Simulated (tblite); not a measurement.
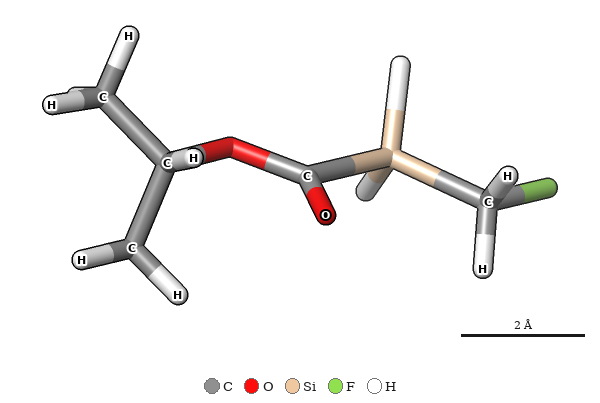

The structure as given in the input (stick view, seen at a tilt). Bond lengths as drawn: C–C 1.51 Å, C–F 1.36 Å, C–H 1.08 to 1.11 Å, C–O 1.22 to 1.45 Å, C–Si 1.85 to 1.90 Å and H–Si 1.49 to 1.50 Å.

# Geometry relaxation, with input and output: C₅H₁₁FO₂Si

System: C₅H₁₁FO₂Si, SMILES CC(C)OC(=O)[SiH2]CF.
Method: GFN2-xTB geometry optimisation, gas phase (tblite 0.8.0).

It belongs to a series of runs on one base structure; here: H on Si replaced by CH2F.

## Input
```
{"job": {"kind": "relax", "xc": "GFN2-xTB", "basis": "xTB"}, "charge": 0, "multiplicity": 1}
C     -2.867900     0.504800     0.690900
C     -1.709600    -0.350300     0.229500
C     -1.955500    -0.939800    -1.142400
O     -0.543600     0.503900     0.185700
C      0.663100    -0.124200     0.328700
O      0.834500    -1.325300     0.466400
Si     2.208600     0.974100     0.259200
C      3.725400    -0.069500     0.446200
F      4.834100     0.714800     0.399400
H     -3.037800     1.347900     0.012100
H     -2.675700     0.936800     1.676400
H     -3.804500    -0.078400     0.752000
H     -1.566600    -1.157700     0.981300
H     -2.068100    -0.140700    -1.893300
H     -1.128300    -1.549800    -1.469800
H     -2.873500    -1.548600    -1.141700
H      2.158400     1.999100     1.353000
H      2.253900     1.725000    -1.023500
H      3.735100    -0.606200     1.401300
H      3.812600    -0.805200    -0.358900
```

The first line tells a small driver script what to run in tblite; the rest is the geometry in Å.

Command:
```bash
OMP_NUM_THREADS=1 python <driver script> task.json out
```

## Output
```
step      E/eV     max force
  0    -840.76532    2.378
  1    -840.91244    0.987
  2    -840.94186    0.925
  3    -840.95420    0.467
  4    -840.96166    0.306
  5    -840.97017    0.172
  6    -840.97236    0.124
  7    -840.97391    0.108
  8    -840.97522    0.114
  9    -840.97734    0.128
 10    -840.97938    0.113
 11    -840.98117    0.086
 12    -840.98265    0.092
 13    -840.98408    0.094
 14    -840.98531    0.080
 15    -840.98631    0.067
 16    -840.98717    0.077
 17    -840.98804    0.105
 18    -840.98885    0.089
 19    -840.98946    0.063
 20    -840.98986    0.042
 21    -840.99018    0.043
 22    -840.99048    0.053
 23    -840.99078    0.064
 24    -840.99107    0.062
 25    -840.99137    0.037
 26    -840.99170    0.041
 27    -840.99201    0.036
 28    -840.99227    0.047
 29    -840.99247    0.034
 30    -840.99263    0.028
 31    -840.99276    0.030
 32    -840.99285    0.029
 33    -840.99292    0.020
 34    -840.99297    0.019
 35    -840.99301    0.018
 36    -840.99306    0.020
 37    -840.99312    0.021
 38    -840.99319    0.021
 39    -840.99329    0.024
 40    -840.99341    0.032
 41    -840.99355    0.037
 42    -840.99372    0.032
 43    -840.99390    0.034
 44    -840.99406    0.031
 45    -840.99421    0.035
 46    -840.99438    0.045
 47    -840.99460    0.043
 48    -840.99483    0.038
 49    -840.99501    0.033
 50    -840.99511    0.020
 51    -840.99516    0.016
 52    -840.99520    0.015
 53    -840.99525    0.016
 54    -840.99530    0.016
 55    -840.99534    0.011
 56    -840.99537    0.010
 57    -840.99539    0.010
```

## Trajectory as extended XYZ (Å, eV, eV/Å), 5 of the 58 frames kept, from step=0 to step=57
```
20
Properties=species:S:1:pos:R:3:forces:R:3 step=0 energy=-840.76532
C    -2.8679    0.5048    0.6909   -0.8090   0.4950   0.1920
C    -1.7096   -0.3503    0.2295   -0.0900  -0.0540   0.3450
C    -1.9555   -0.9398   -1.1424   -0.5740   0.0700  -0.6430
O    -0.5436    0.5039    0.1857    1.3570  -1.3110   0.4130
C     0.6631   -0.1242    0.3287   -0.6680  -0.2880  -0.1640
O     0.8345   -1.3253    0.4664   -0.7640   0.7350  -0.0500
Si    2.2086    0.9741    0.2592   -1.0190   2.1470  -0.0940
C     3.7254   -0.0695    0.4462    0.1590  -1.1030   0.1350
F     4.8341    0.7148    0.3994    0.6360   0.3100   0.0160
H    -3.0378    1.3479    0.0121    0.0950  -0.2590   0.0140
H    -2.6757    0.9368    1.6764    0.0540  -0.1670  -0.1020
H    -3.8045   -0.0784    0.7520    0.5500   0.1800  -0.0720
H    -1.5666   -1.1577    0.9813    0.2710   0.2690  -0.3890
H    -2.0681   -0.1407   -1.8933   -0.0610  -0.1850   0.3680
H    -1.1283   -1.5498   -1.4698    0.2300  -0.2670   0.0840
H    -2.8735   -1.5486   -1.1417    0.4030   0.2400   0.0360
H     2.1584    1.9991    1.3530   -0.0210  -0.4100  -0.3300
H     2.2539    1.7250   -1.0235   -0.0490  -0.2510   0.2500
H     3.7351   -0.6062    1.4013    0.1610  -0.0490  -0.0230
H     3.8126   -0.8052   -0.3589    0.1390  -0.1020   0.0160
20
Properties=species:S:1:pos:R:3:forces:R:3 step=14 energy=-840.98531
C    -2.8494    0.5314    0.6969   -0.0080   0.0200  -0.0040
C    -1.6976   -0.3431    0.2299    0.0340   0.0290   0.0370
C    -1.9518   -0.9282   -1.1532    0.0000  -0.0020  -0.0120
O    -0.4980    0.4652    0.2085    0.0760  -0.0130  -0.0210
C     0.6659   -0.1678    0.3310   -0.0540  -0.0250  -0.0010
O     0.7656   -1.3654    0.4712    0.0590   0.0100   0.0010
Si    2.1620    1.0400    0.2574   -0.0650   0.0200   0.0080
C     3.7118   -0.0676    0.4457   -0.0070  -0.0620   0.0070
F     4.8675    0.6897    0.4060   -0.0290  -0.0020   0.0020
H    -3.0026    1.3477   -0.0053    0.0050  -0.0080   0.0180
H    -2.6482    0.9511    1.6801    0.0150  -0.0340  -0.0380
H    -3.7532   -0.0717    0.7440    0.0110   0.0550   0.0290
H    -1.5162   -1.1629    0.9358   -0.0360  -0.0090   0.0490
H    -2.0746   -0.1321   -1.8842    0.0130  -0.0040   0.0070
H    -1.1146   -1.5571   -1.4440    0.0000  -0.0130  -0.0450
H    -2.8540   -1.5331   -1.1287    0.0090  -0.0060  -0.0250
H     2.0802    1.9999    1.3558   -0.0310   0.0190   0.0410
H     2.1768    1.7228   -1.0340   -0.0280   0.0130  -0.0540
H     3.7268   -0.6042    1.3997    0.0210   0.0040  -0.0250
H     3.7985   -0.8039   -0.3597    0.0150   0.0070   0.0240
20
Properties=species:S:1:pos:R:3:forces:R:3 step=28 energy=-840.99227
C    -2.8221    0.5474    0.6965   -0.0040  -0.0040   0.0050
C    -1.6923   -0.3566    0.2310   -0.0080  -0.0160  -0.0080
C    -1.9453   -0.9323   -1.1572   -0.0030   0.0000  -0.0140
O    -0.4832    0.4340    0.2095    0.0040  -0.0170  -0.0050
C     0.6771   -0.1989    0.3347    0.0120  -0.0020   0.0080
O     0.7921   -1.3936    0.4804   -0.0340  -0.0110  -0.0020
Si    2.1372    1.0428    0.2575    0.0460   0.0080   0.0020
C     3.6950   -0.0585    0.4457   -0.0060  -0.0010  -0.0010
F     4.8509    0.6984    0.4057   -0.0180  -0.0030   0.0000
H    -2.9641    1.3649   -0.0055    0.0220  -0.0080  -0.0100
H    -2.5936    0.9647    1.6733   -0.0060   0.0010   0.0110
H    -3.7406   -0.0284    0.7611   -0.0180   0.0110   0.0170
H    -1.5327   -1.1763    0.9433   -0.0090  -0.0040   0.0070
H    -2.0604   -0.1241   -1.8757    0.0060  -0.0070  -0.0220
H    -1.1093   -1.5600   -1.4566    0.0000   0.0060  -0.0080
H    -2.8482   -1.5364   -1.1523   -0.0050   0.0130   0.0190
H     2.0208    1.9964    1.3607    0.0010   0.0030   0.0010
H     2.1195    1.7212   -1.0391    0.0010   0.0000   0.0040
H     3.7122   -0.5978    1.3979    0.0070   0.0170  -0.0050
H     3.7816   -0.7963   -0.3582    0.0110   0.0150   0.0020
20
Properties=species:S:1:pos:R:3:forces:R:3 step=43 energy=-840.99390
C    -2.8122    0.5557    0.6957    0.0140  -0.0120   0.0000
C    -1.6968   -0.3661    0.2265   -0.0050  -0.0020  -0.0160
C    -1.9568   -0.9347   -1.1648   -0.0030   0.0010   0.0170
O    -0.4814    0.4161    0.2130   -0.0170  -0.0100  -0.0220
C     0.6761   -0.2201    0.3439    0.0080  -0.0100  -0.0170
O     0.7839   -1.4156    0.4860    0.0050  -0.0150   0.0100
Si    2.1318    1.0292    0.2652   -0.0020   0.0000  -0.0030
C     3.7054   -0.0479    0.4476    0.0110   0.0170   0.0000
F     4.8435    0.7348    0.4036    0.0150   0.0120   0.0000
H    -2.9362    1.3752   -0.0078    0.0060  -0.0090   0.0030
H    -2.5689    0.9689    1.6709   -0.0130   0.0070   0.0070
H    -3.7446    0.0033    0.7671    0.0060  -0.0070  -0.0020
H    -1.5463   -1.1925    0.9343   -0.0160   0.0290  -0.0060
H    -2.0594   -0.1271   -1.8869    0.0040  -0.0120   0.0150
H    -1.1329   -1.5783   -1.4661   -0.0090   0.0210   0.0120
H    -2.8703   -1.5230   -1.1531    0.0000   0.0130  -0.0090
H     2.0091    1.9879    1.3630    0.0010  -0.0050   0.0140
H     2.1033    1.7111   -1.0294    0.0020  -0.0080  -0.0050
H     3.7392   -0.5840    1.4002   -0.0020  -0.0040   0.0130
H     3.8084   -0.7825   -0.3562   -0.0050  -0.0040  -0.0100
20
Properties=species:S:1:pos:R:3:forces:R:3 step=57 energy=-840.99539
C    -2.8002    0.5678    0.6933   -0.0030   0.0010   0.0020
C    -1.7018   -0.3711    0.2189    0.0030   0.0030   0.0030
C    -1.9806   -0.9359   -1.1691    0.0000  -0.0020   0.0000
O    -0.4737    0.3896    0.1937    0.0040   0.0070  -0.0020
C     0.6777   -0.2556    0.3434    0.0020   0.0020  -0.0010
O     0.7761   -1.4492    0.5035   -0.0020   0.0050   0.0030
Si    2.1262    1.0045    0.2720   -0.0070   0.0000  -0.0030
C     3.7304   -0.0269    0.4521   -0.0030   0.0000  -0.0030
F     4.8436    0.7913    0.4024   -0.0020   0.0010   0.0000
H    -2.9115    1.3911   -0.0074    0.0040   0.0010  -0.0020
H    -2.5544    0.9745    1.6707    0.0060   0.0010   0.0010
H    -3.7409    0.0293    0.7619   -0.0020  -0.0080  -0.0020
H    -1.5610   -1.1957    0.9294   -0.0060  -0.0060   0.0000
H    -2.0606   -0.1269   -1.8918    0.0010   0.0030   0.0010
H    -1.1748   -1.6011   -1.4697    0.0070   0.0010   0.0000
H    -2.9103   -1.4974   -1.1582   -0.0070   0.0000   0.0030
H     1.9897    1.9541    1.3772   -0.0060  -0.0040  -0.0010
H     2.0845    1.6861   -1.0223    0.0030   0.0020   0.0010
H     3.7849   -0.5603    1.4056   -0.0010  -0.0010  -0.0020
H     3.8513   -0.7577   -0.3529    0.0080  -0.0050   0.0020
```

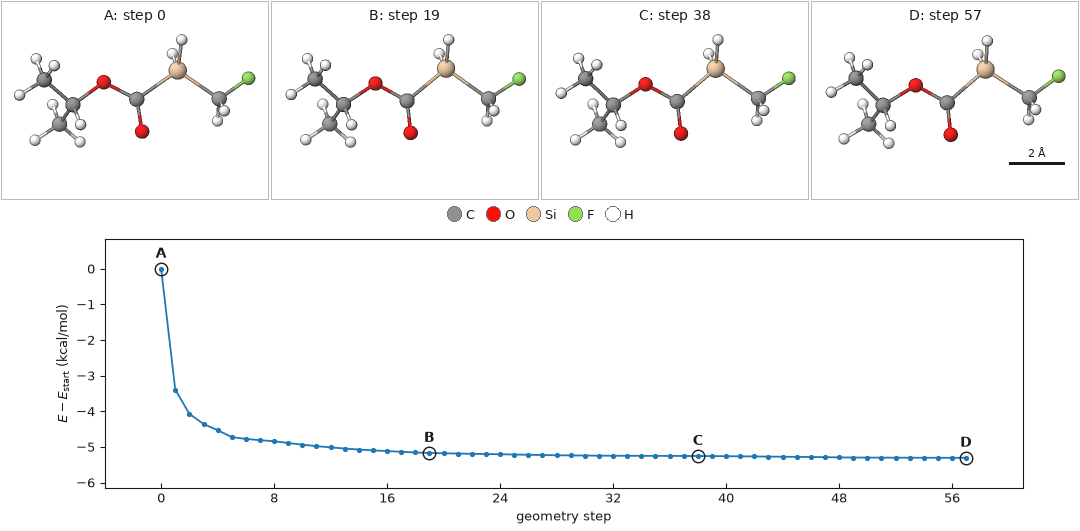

Frames of the relaxation (ball-and-stick view, seen at a tilt) above the curves, on which the letters mark them (steps are counted from 0).

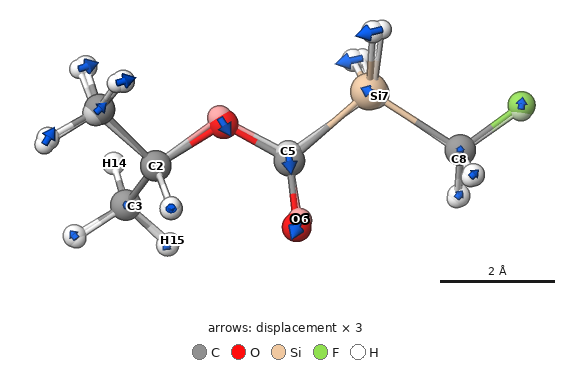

Start (faint) and end (solid) with the displacements as blue arrows, magnified 3 times (ball-and-stick view, seen at a tilt). The two geometries are laid on each other by the best rigid fit. After 57 geometry steps the energy has fallen by 5.31 kcal/mol. The largest force component goes from 2.1 to 0.008 eV/Å. The largest moves after the best rigid fit, 0.18 Å, are those of H17 and H18. By element the largest moves are H 0.18 Å, O 0.14 Å, C 0.13 Å, Si 0.09 Å, F 0.08 Å. Among the contacts that change: Si7–C8 1.851 → 1.916 Å, O4–C5 1.368 → 1.328 Å, Si7–H17 1.500 → 1.464 Å, C5–Si7 1.897 → 1.921 Å. Among the angles that change: O6–C5–Si7 117.3° → 126.3°, O4–C5–Si7 116.7° → 109.3°, H17–Si7–H18 106.6° → 111.3°. (Atoms are counted from 1 in the order of the input.)

## Key numbers

```csv
quantity,value
outcome,converged
total energy,−840.9954 eV
hardware,"1 CPU thread, shared host"
wall time,0.71 s
peak memory,0.18 GiB
```

Hardware: one thread of Arm Neoverse N1. The machine was shared with other jobs.
